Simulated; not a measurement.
# TiO2 monolayer (1T) under uniaxial strain along a, the zigzag direction, with the width clamped

Aim: how do the optical modes of TiO2 monolayer (1T) shift and split under this strain?

Calculated with an electronic-structure code; DFT PBE, scalar-relativistic, plane waves, PAW; PAW set soft_1.

**1. The structure**

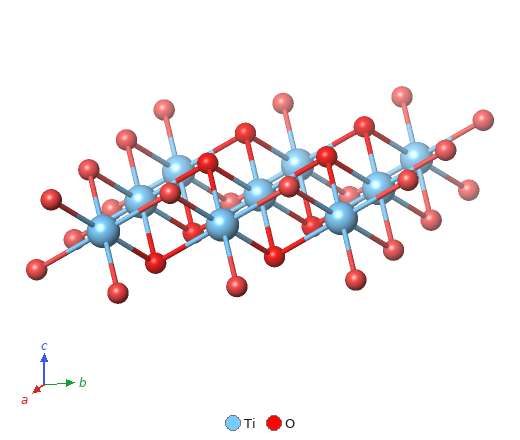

The starting structure, seen slightly off an axis (titanium blue, oxygen red). 2×2×1 cells are drawn. Some periodic images of atoms are drawn too.

The cell holds 3 atoms: 1 Ti and 2 O. Cell: a = 3.020 Å, b = 3.020 Å, c = 28.308 Å, α = 90.0°, β = 90.0°, γ = 120.0°. Vacuum lies along c. The height across the vacuum is the one that the program set for its solve, not the one typed.

**2. A rough relaxation first**

A rough relaxation comes first, because large forces or stress need no tight tolerances yet. The program lengthens the typed cell of 20.0 Å along the normal to 28.3 Å, as its cut-off of the electrostatics needs, and moves no atom.

Contents of input.yaml:

```yaml
crystal:
  lattice:
    - [3.02, 0.0, 0.0]
    - [-1.51, 2.6154, 0.0]
    - [0.0, 0.0, 20.0]
  atoms:
    - { symbol: Ti, position: [0.0, 0.0, 0.5] }
    - { symbol: O, position: [0.333333, 0.666667, 0.55635] }
    - { symbol: O, position: [0.666667, 0.333333, 0.44365] }
  periodic: [true, true, false]
kpoints:
  mp_grid: { grid: [9, 9, 1] }
hamiltonian:
  xc: pbe
  pseudopotentials: { kind: paw, paw: { folder: soft_1 } }
scf:
  occupations: { method: gaussian, width: 0.1 }
output:
  forces: true
  stress: true
  eigenvalues: true
relax:
  adjacent_minimum: "off"
  f_tol: 0.05
  max_steps: 80
  cell: { stress_2d_tol: 0.02 }
```

The run is started by

```console
> dft run input.yaml --threads 4 --pin off --max-ram 16384MiB --backend cpu --events-out ev --progress --plain --runs-dir out
```

Numbers of over 12 decimals in the logs are rounded to 6 here.

Log:

```text
[...]
F+E_penalty+E_count = -3638.32568578 eV   max|allowed force component| = 9.891e-6 eV/Å   (the final SCF, on the basis selected at the relaxed cell)
  cell:  # Å, volume = 219.0692 Å³
    - [2.989309, 0.0, 0]
    - [-1.494654, 2.588817, 0]
    - [0, 0, 28.308]
  atoms:
    - { symbol: Ti, position: [0, 0, 0.353257] }
    - { symbol: O, position: [0.333333, 0.666667, 0.387346] }
    - { symbol: O, position: [0.666667, 0.333333, 0.319168] }
[key lines of the parts left out:]
SCF converged after 7 iterations
Free energy (F): -3638.325686 eV
Fermi energy:    -6.953006 eV
P = ½ c Tr σ = -0.0030 N/m
```

Wall time 9.1 s (4 threads of Arm Neoverse V1, shared host); peak memory 0.49 GiB; 32 s of CPU time.

The steps of the relaxation:

```
step  energy less that of the first step (eV)  largest force component (eV/Å)  volume (Å³)
   1                                   0.0000                          2.8980       223.59
   2                                  -0.4737                          0.0010       230.76
   3                                  -0.5394                          0.0610       221.23
   4                                  -0.5427                          0.0136       219.03
   5                                  -0.5427                          0.0014       219.19
  6*                                  -0.5410                          0.0010       219.19
   7                                  -0.5411                          0.0000       219.07
  8*                                  -0.5410                          0.0000       219.07
```

Relaxation steps marked * repeat the geometry before them on a plane-wave basis chosen anew for their cell, so energy and pressure can jump there.

The run keeps the 12 symmetry operations that it works with, so distortions that break them were not tested.

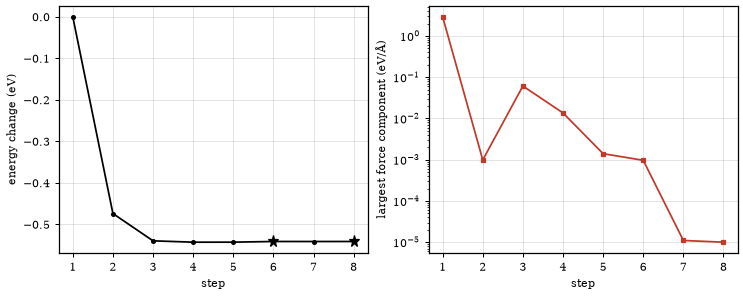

Energy and largest force along the relaxation. Stars mark steps on a basis chosen anew.

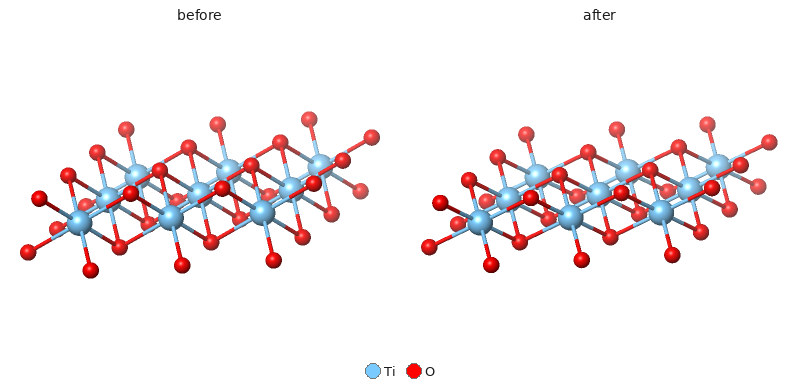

Before and after, at one scale.

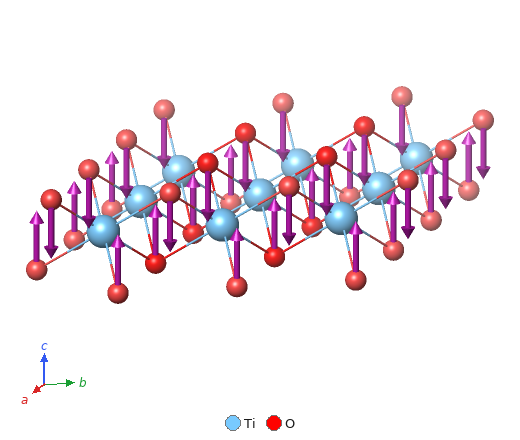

Displacements in the relaxation, exaggerated, measured against the changing cell; the longest in the cell stands for 0.16 Å. 2×2×1 cells are drawn. Some periodic images of atoms are drawn too.

| cell as run | before | after | change |
| --- | --- | --- | --- |
| a (Å) | 3.020 | 2.989 | -1.0 % |
| b (Å) | 3.020 | 2.989 | -1.0 % |

The atoms that moved most (Å, along periodic axes as changes of fractional coordinates times the final cell, across vacuum about the mean position):

```csv
atom,dx,dy,dz,length
O3,0.000,0.000,0.162,0.162
O2,0.000,0.000,-0.162,0.162
```

Final coordinates:

```cif
data_structure
_symmetry_space_group_name_H-M 'P 1'
_symmetry_Int_Tables_number 1
_cell_length_a 2.9893
_cell_length_b 2.9893
_cell_length_c 28.3080
_cell_angle_alpha 90.000
_cell_angle_beta 90.000
_cell_angle_gamma 120.000
_cell_volume 219.07
loop_
_atom_site_label
_atom_site_type_symbol
_atom_site_fract_x
_atom_site_fract_y
_atom_site_fract_z
_atom_site_occupancy
Ti1 Ti 0.00000 0.00000 0.35326 1
O2 O 0.33333 0.66667 0.38735 1
O3 O 0.66667 0.33333 0.31917 1
```

This step gave:

```yaml
gap_on_the_k_mesh: 2.752 eV
area_per_atom: 2.58 Å²
```

The cell shrank by 1.0 % in its periodic edges. From the first step to the last the energy fell by 0.541 eV, across changes of basis, and the largest move was 0.16 Å (O3 and 1 other atom alike).

**3. Relaxation**

The cell and atoms are relaxed, since residual forces and stress would shift the frequencies.

Contents of input.yaml:

```yaml
crystal:
  lattice:
    - [2.9893087275, 0.0, 0.0]
    - [-1.4946543637, 2.5888172977, 0.0]
    - [0.0, 0.0, 28.308]
  atoms:
    - { symbol: Ti, position: [0.0, 0.0, 0.3532570298] }
    - { symbol: O, position: [0.3333333333, 0.6666666667, 0.3873456879] }
    - { symbol: O, position: [0.6666666667, 0.3333333333, 0.3191683718] }
  periodic: [true, true, false]
kpoints:
  mp_grid: { grid: [9, 9, 1] }
hamiltonian:
  xc: pbe
  pseudopotentials: { kind: paw, paw: { folder: soft_1 } }
scf:
  occupations: { method: gaussian, width: 0.02 }
output:
  forces: true
  stress: true
  eigenvalues: true
  write_density: true
  write_potential: true
  elf: true
  volumetric_format: npy
relax:
  adjacent_minimum: "off"
  f_tol: 0.005
  max_steps: 80
  cell: { stress_2d_tol: 0.02 }
```

Log:

```text
[...]
Crystal: 3 atoms, lattice volume = 219.069 Å³
Basis set: ecut = 420 eV, 4187 PW (Γ), exchange–correlation on 40×40×384 points (8 copies of the dense FFT grid, shifted against one another)
Bands: 16, of which v1, the nominal top of the filled ones, is band 12 counted from 1 (11 counted from 0)
Symmetry: 12 space group operations
[...]
k-points: 12 of 81
[...]
SCF iter   1: F=—  HF=-3642.857194 eV  |F-HF|=—  |Δ(HF+E_count)|=         —  Δρ=9.01e-2  dr2=1.87e1  ethr=3.10e-3  ⟨swp⟩=11.8  Hψ=1613  notcnv=0
[...]
SCF iter  11: F=-3638.325686 eV  HF=-3638.325686 eV  |F-HF|=3.64e-10  |Δ(HF+E_count)|=   4.55e-9  Δρ=4.33e-7  dr2=2.92e-10  ethr=2.45e-11  ⟨swp⟩=8.8  Hψ=1357  notcnv=0
SCF 1 converged in 11 iterations: F = -3638.325686 eV  dr2 = 2.92e-10
[...]
relax step   1: F+E_penalty+E_count = -3638.32568578 eV  Δ(F+E_penalty+E_count) = +0.000e0 eV  max|allowed force component| = 1.594e-5 eV/Å  Δτ_max = 0.0000 Å  P = -0.003 N/m  Ω = 219.069 Å³  fix = [c, alpha, beta]  reactions: c -0.000 N/m  (11 SCF iters, dr2 threshold 1.00e-7 eV, accepted)
[...]
SCF iter   5: F=-3638.325686 eV  HF=-3638.325686 eV  |F-HF|=1.50e-11  |Δ(HF+E_count)|=  9.46e-11  Δρ=3.34e-8  dr2=1.17e-12  ethr=1.00e-12  ⟨swp⟩=9.5  Hψ=1497  notcnv=0
SCF 2 converged in 5 iterations: F = -3638.325686 eV  dr2 = 1.17e-12
relax step   2: F+E_penalty+E_count = -3638.32568578 eV  Δ(F+E_penalty+E_count) = -1.523e-10 eV  max|allowed force component| = 8.858e-6 eV/Å  Δτ_max = 0.0000 Å  P = -0.003 N/m  Ω = 219.069 Å³  fix = [c, alpha, beta]  reactions: c -0.000 N/m  stress off target by 3.03e-3 N/m on what of the cell is left free  SCF on the basis re-selected at this cell (its energy is not comparable with the rows above)  (5 SCF iters)
basis re-selected at this cell: Δ(F+E_penalty+E_count) = -1.523e-10 eV, ΔP = +0.000 N/m vs the last step (what re-selecting the basis moved, of the pressure what is left beyond the Pulay correction that the steps carried, after the strain that the cell walked since its last selection, with what the two solves' SCF thresholds leave and, on support functions, any second-order correction that the steps lacked; it is no  [...]
WARN: The output density's exchange-correlation potential varies sharply where the density is thin. Do not read a vacuum level from v_tot or v_xc, or from such a field of the output density. On a cell that repeats whose density bears no net charge and no dipole along the vacuum's axis use v_es (v_loc + v_h of the components); under efield.dipole_correction with no amplitude use v_es + v_field, which holds any externa [...]
SCF converged after 5 iterations
Free energy (F): -3638.325686 eV
[...]
Internal energy: -3638.325686 eV  (E = F + TS)
E sigma→0 (E₀):  -3638.325686 eV
Fermi energy:    -6.956136 eV
[...]
--- 2D stress c σ (N/m, compression-positive) ---
       -0.003028      -0.000000       0.000000
       -0.000000      -0.003028      -0.000000
        0.000000       0.000000       0.000000
  P = ½ c Tr σ = -0.0030 N/m
--- Band table (eV; the first three rows and the last of 12) ---
  k-point 0: bands = [... 8 lower, -11.9103, -8.9306, -8.4668, -8.4668, -5.5803, -5.5803, -3.8748, -1.3987]
  k-point 1: bands = [... 8 lower, -11.7562, -9.0793, -8.7253, -8.6678, -5.4225, -5.3032, -3.9245, -1.7971]
  k-point 2: bands = [... 8 lower, -11.3513, -10.1356, -9.1887, -8.3471, -5.2219, -4.8248, -4.0960, -2.3110]
  k-point 11: bands = [... 8 lower, -11.0600, -9.7225, -9.7225, -9.3611, -5.3714, -4.3067, -4.3067, -2.0057]
--- Relaxed structure (1 steps of the walk, 1 accepted, 1 SCFs on fresh bases) ---
[...]
cell:  # Å, volume = 219.0692 Å³
    - [2.989309, -2.8867492721709652e-11, 0.0]
    - [-1.494654, 2.588817, 0.0]
    - [0.0, 0.0, 28.308]
  atoms:
    - { symbol: Ti, position: [0.0, 0.0, 0.353257] }
    - { symbol: O, position: [0.333333, 0.666667, 0.387346] }
    - { symbol: O, position: [0.666667, 0.333333, 0.319168] }
```

Elapsed: 2.6 s, on 4 threads; peak memory 0.48 GiB; 9.2 s of CPU time.

Little changed from the start: no atom moved by 0.005 Å and no cell edge by 0.1 %.

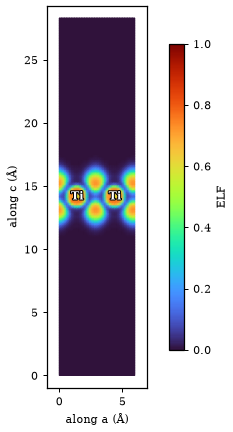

ELF in the ac plane at fractional y = 0.000, with atoms of Ti within 0.2 Å of it. It is the smooth field of the valence electrons, not physical close to the nuclei. The map starts off the cell's origin, so that atoms lie inside it.

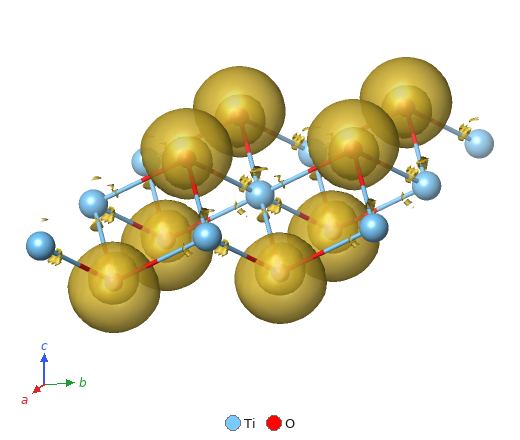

Surface of ELF = 0.77. 2×2×1 cells are drawn.

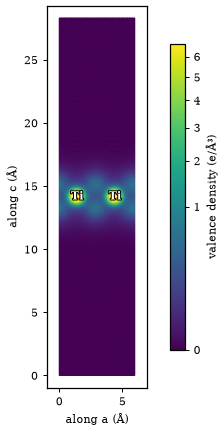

Valence density in the ac plane at fractional y = 0.000, with atoms of Ti within 0.2 Å of it. It is the smooth field of the valence electrons, not physical close to the nuclei. The map starts off the cell's origin, so that atoms lie inside it. The colour scale is stretched toward low values.

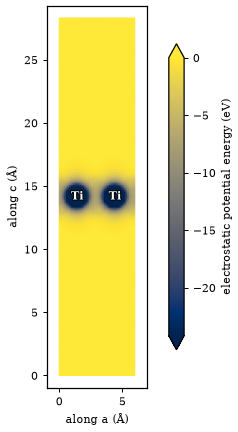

Electrostatic potential energy in the ac plane at fractional y = 0.000, with atoms of Ti within 0.2 Å of it. With pseudopotentials it is smooth inside the atoms' cores, unlike the true potential. The map starts off the cell's origin, so that atoms lie inside it.

**4. Tight relaxation**

Phonons need small forces and stress, so the relaxation is finished with tight tolerances on 9×9×1 k points.

Changes to input.yaml since step 3:

```diff
@@ -16,3 +16,3 @@
 scf:
-  occupations: { method: gaussian, width: 0.02 }
+  occupations: { method: fixed }
 output:
@@ -27,4 +27,4 @@
   adjacent_minimum: "off"
-  f_tol: 0.005
-  max_steps: 80
-  cell: { stress_2d_tol: 0.02 }
+  f_tol: 0.001
+  max_steps: 60
+  cell: { stress_2d_tol: 0.002 }
```

Log:

```text
[...]
Crystal: 3 atoms, lattice volume = 219.069 Å³
Basis set: ecut = 420 eV, 4187 PW (Γ), exchange–correlation on 40×40×384 points (8 copies of the dense FFT grid, shifted against one another)
Bands: 16, of which v1, the nominal top of the filled ones, is band 12 counted from 1 (11 counted from 0)
Symmetry: 12 space group operations
[...]
k-points: 12 of 81
[...]
--- Relaxed structure (2 steps of the walk, 2 accepted, 1 SCFs on fresh bases) ---
[...]
cell:  # Å, volume = 219.0639 Å³
    - [2.989273, -2.8867145361074408e-11, 0]
    - [-1.494636, 2.588786, 0]
    - [0, 0, 28.308]
  atoms:
    - { symbol: Ti, position: [0, 0, 0.353257] }
    - { symbol: O, position: [0.333333, 0.666667, 0.387346] }
    - { symbol: O, position: [0.666667, 0.333333, 0.319168] }
[key lines of the parts left out:]
SCF converged after 10 iterations
Free energy (F): -3638.325688 eV
Fermi energy:    -8.332382 eV
P = ½ c Tr σ = -0.0010 N/m
```

Run time: 3.6 s. Hardware: 4 threads; peak memory 0.48 GiB; 13 s of CPU time.

Little changed from the start: no atom moved by 0.005 Å and no cell edge by 0.1 %.

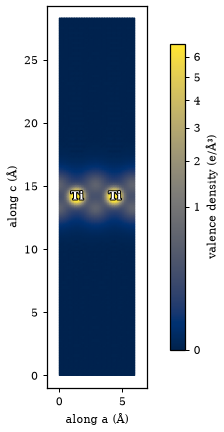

Valence density in the ac plane at fractional y = 0.000, with atoms of Ti within 0.2 Å of it. It is the smooth field of the valence electrons, not physical close to the nuclei. The map starts off the cell's origin, so that atoms lie inside it. The colour scale is stretched toward low values.

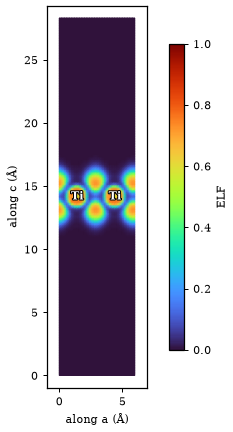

ELF in the ac plane at fractional y = 0.000, with atoms of Ti within 0.2 Å of it. It is the smooth field of the valence electrons, not physical close to the nuclei. The map starts off the cell's origin, so that atoms lie inside it.

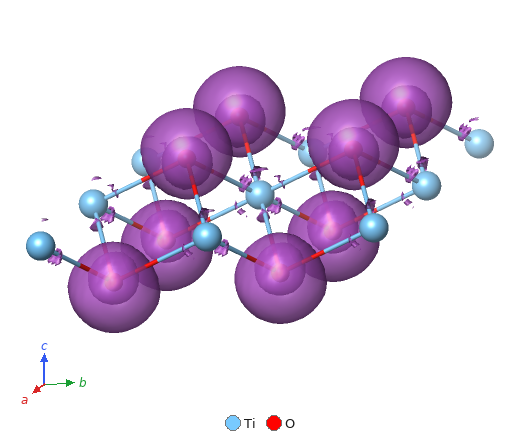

Surface of ELF = 0.77. 2×2×1 cells are drawn.

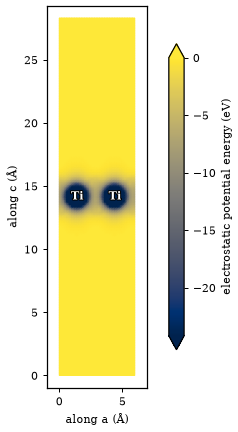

Electrostatic potential energy in the ac plane at fractional y = 0.000, with atoms of Ti within 0.2 Å of it. With pseudopotentials it is smooth inside the atoms' cores, unlike the true potential. The map starts off the cell's origin, so that atoms lie inside it.

The largest force component left is 0.15 meV/Å, within the tolerances set.

**5. Modes at rest**

The force constants come from the linear response of the density to a displacement.

The modes at rest are the reference of the series.

input.yaml, the sections that differ from step 4:

```yaml
crystal:
  lattice:
    - [2.9892727574, 0.0, 0.0]
    - [-1.4946363787, 2.5887861468, 0.0]
    - [0.0, 0.0, 28.308]
  atoms:
    - { symbol: Ti, position: [0.0, 0.0, 0.3532570298] }
    - { symbol: O, position: [0.3333333333, 0.6666666667, 0.3873464766] }
    - { symbol: O, position: [0.6666666667, 0.3333333333, 0.319167583] }
  periodic: [true, true, false]
output:
  eigenvalues: true
phonons:
  method: dfpt
# kpoints, hamiltonian, scf: as in step 4
# relax: removed
```

Log:

```text
Warning: crystal.symmetry: narrowed to the stabiliser of the run's FFT grids — unitary ops 12 → 6. A phonons.method: dfpt run fills in the rows of the dynamical matrix that it does not solve by its symmetry operations, which is exact only for operations that map its FFT grids onto themselves: filled in by any other, the frequencies could depend on the order in which like atoms are typed, or, by more than the grids' own error, on where the crystal sits among the grids' points. Excluded: 6 operations. The run can therefore solve more perturbations, solve them on more k-points, or both, and cost more. [rest of the remark cut]
[...]
Crystal: 3 atoms, lattice volume = 219.064 Å³
Basis set: ecut = 420 eV, 4187 PW (Γ), exchange–correlation on 40×40×384 points (8 copies of the dense FFT grid, shifted against one another)
Bands: 16, of which v1, the nominal top of the filled ones, is band 12 counted from 1 (11 counted from 0)
Symmetry: 12 space group operations
k-points: 25 of 81 (irreducible under 2 space group operations, time reversal used)
[...]
SCF iter   1: F=—  HF=-3642.856978 eV  |F-HF|=—  |Δ(HF+E_count)|=         —  Δρ=9.01e-2  dr2=1.87e1  ethr=3.10e-3  ⟨swp⟩=6.5  Hψ=2358  notcnv=0  defer=48
[...]
SCF iter  15: F=-3638.325688 eV  HF=-3638.325688 eV  |F-HF|=6.28e-11  |Δ(HF+E_count)|=  3.01e-10  Δρ=1.78e-7  dr2=8.18e-11  ethr=1.00e-12  ⟨swp⟩=15.6  Hψ=4536  notcnv=0
SCF 1 converged in 15 iterations: F = -3638.325688 eV  dr2 = 8.18e-11
[...]
DFPT response loops at Γ: preconditioner auto → none (the input reference at scf.mixing.eps_inf says where Resta's filter doesn't serve); β = 0.50; Broyden in place of MSR1
SCF converged after 15 iterations
Free energy (F): -3638.325688 eV
[...]
Internal energy: -3638.325688 eV  (E = F + TS)
E sigma→0 (E₀):  -3638.325688 eV
Fermi energy:    -8.332377 eV
[...]
--- Band table (eV; the first three rows and the last of 25) ---
  k-point 0: bands = [... 8 lower, -11.9103, -8.9307, -8.4668, -8.4668, -5.5803, -5.5803, -3.8749, -1.3987]
  k-point 1: bands = [... 8 lower, -11.7564, -9.0794, -8.7253, -8.6679, -5.4225, -5.3032, -3.9245, -1.7971]
  k-point 2: bands = [... 8 lower, -11.3514, -10.1358, -9.1887, -8.3472, -5.2220, -4.8248, -4.0960, -2.3110]
  k-point 24: bands = [... 8 lower, -10.8327, -10.0789, -10.0419, -8.5993, -4.9460, -4.4986, -4.4735, -2.0571]
--- Phonons (Γ-DFPT): 6 representative perturbations + reference, on 25 of 81 k-points (Σ response iterations 29) ---
  ASR residual: 2.864e-4 → 0.000e0 eV/Å²; symmetrization residual: 8.577e-6 eV/Å²
  The last average, over the group as it would stand without the narrowing to the FFT grids, took up to 1.266e-6 eV/Å² of the zone centre's force constants
  ASR residual per site (eV/Å²): 2.86e-4 7.65e-5 7.20e-5
  Γ frequencies (cm⁻¹): 0.00 0.00 0.00 110.91 110.91 480.44 480.44 577.28 617.58
  non-analytic LO–TO correction: not included (Born effective charges unavailable; polar crystals: no LO–TO splitting at Γ)
```

Wall time 17 s (4 threads); peak memory 0.71 GiB.

The column dr2 measures how far the density is from self-consistency, as an energy; F and HF (Harris–Foulkes) agree once it is small.

Numbers from this step:

```yaml
sum_rule_residual_before_enforcement: 2.86e-4 eV/Å²
point_group: -3m
highest_optical_mode_at_the_zone_centre_no_lo_to_term: 617.6 cm⁻¹
lowest_optical_zone_centre_mode: 110.9 cm⁻¹
```

Without the LO-TO term. Patterns of degenerate modes are one choice out of their space. The modes at Γ (shares of kinetic energy by element, %):

| mode | frequency (cm⁻¹) | symmetry | Ti % | O % |
| --- | --- | --- | --- | --- |
| 1 | 0.0 | acoustic | 60 | 40 |
| 2 | 0.0 | acoustic | 60 | 40 |
| 3 | 0.0 | acoustic | 60 | 40 |
| 4 | 110.9 | Eu | 40 | 60 |
| 5 | 110.9 | Eu | 40 | 60 |
| 6 | 480.4 | Eg | 0 | 100 |
| 7 | 480.4 | Eg | 0 | 100 |
| 8 | 577.3 | A1g | 0 | 100 |
| 9 | 617.6 | A2u | 40 | 60 |

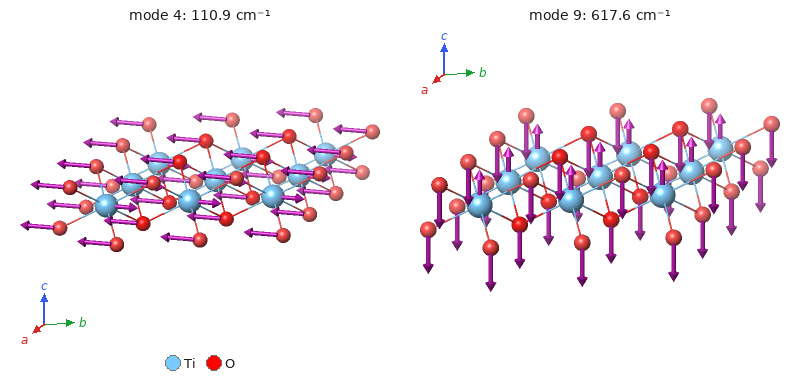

Displacement patterns of modes 4 and 9 at Γ; arrows are exaggerated. 2×2×1 cells are drawn. Some periodic images of atoms are drawn too.

Before it was imposed, the acoustic sum rule was missed by 2.9e-4 eV/Å². Small misses are needed for a sound result but don't prove that mesh and cutoff are converged. The lowest optical mode is real, 111 cm⁻¹.

(Continued in part 2 of 2.)

[Logs are printed without paths, hosts, clocks, repeated set-up lines and the standing remarks that a program may print on its own settings, such as how far it seeks lower states.]

[Hosts, paths, dates, database ids (printed as entryN), source tags and the programs' standing remarks are cut or masked in the printed files.]
